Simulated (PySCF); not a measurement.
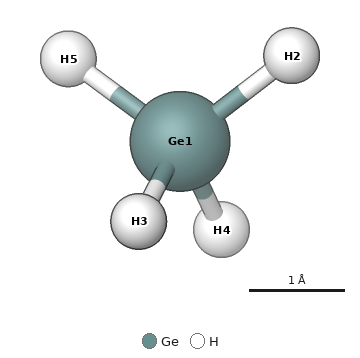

The structure (ball-and-stick view, seen at a tilt; atoms are numbered from 1 in the order of the input). Sticks mark near contacts.

## Run report: GeH4, excited-state calculation

The run: excited-state calculation of GeH4. Method and program: TDA (HSE06)/6-311G*, RKS, sfX2C (PySCF 2.14.0).

The geometry was optimised with SVWN-RPA/pc-1.

## What the program printed
```
converged SCF energy = -2098.50441235696
E(HSE06) = -2098.504412357
Excitation energies (eV)
[9.3339677  9.33411663 9.33415637 9.36152923]

** Singlet excitation energies and oscillator strengths **
state   eV      nm      f
  1    9.3340    132.8   0.00000
  2    9.3341    132.8   0.00000
  3    9.3342    132.8   0.00000
  4    9.3615    132.4   0.08461
```

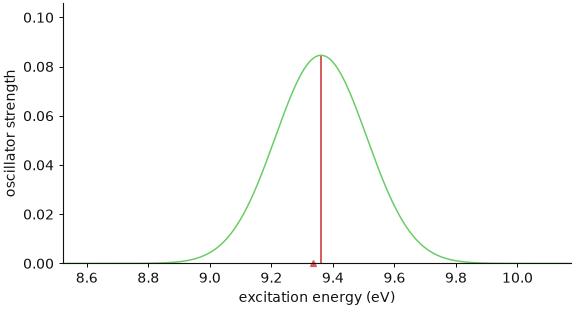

Computed excitations as sticks (degenerate states added up, dark ones marked on the axis), with a Gaussian envelope of 0.35 eV full width at half maximum, scaled to the tallest. Of the 4 states the lowest lies at 9.33 eV (f = 0.000); the strongest line is at 9.36 eV, or 132 nm (f = 0.085).

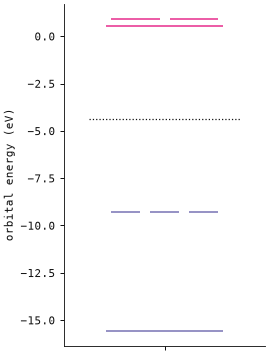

Orbital energies near the frontier; the dotted line parts filled from empty levels, and levels within 0.02 eV of each other stand side by side. Highest filled −9.27 eV, lowest empty 0.55 eV, 9.82 eV apart.

This output came from the following input.

## Input file (calc.py)
```python
from pyscf import gto, dft, tdscf

system = gto.Mole()
system.atom = '''
Ge  -0.024581  -0.017577   0.026787
H    1.138152  -0.782662   0.674310
H   -1.244764  -0.057518   0.957461
H   -0.383014  -0.671268  -1.315153
H    0.391176   1.441144  -0.209523
'''
system.cart = True
system.max_memory = 1860
system.verbose = 3
system.charge = 0
system.basis = '6-311g*'
system.build()

mf = dft.RKS(system, xc='hse06')
mf = mf.x2c()
mf.kernel()

etot = mf.e_tot
print('E(%s) = %.9f' % ('HSE06', etot))

td = mf.TDA()
td.nstates = 4
td.kernel()
td.analyze()
roots = td.e * 27.211386
osc = td.oscillator_strength()
print('state   eV      nm      f')
for i, (w, f) in enumerate(zip(roots, osc), 1):
    print('%3d %9.4f %8.1f %9.5f' % (i, w, 1239.842 / w, f))
```

Launched with:
```bash
OMP_NUM_THREADS=1 python calc.py
```

## Summary

| quantity | value |
| --- | --- |
| outcome | converged |
| total energy | −2098.504412 hartree |
| basis functions | 59 |
| HOMO | −9.27 eV |
| LUMO | 0.55 eV |
| dipole moment | 0.00 D |
| lowest excitation | 9.33 eV |
| hardware | 1 thread of AMD EPYC (Zen 3), 189 GiB of memory available, shared host |
| wall time | 26 s |
| peak memory | 0.34 GiB |
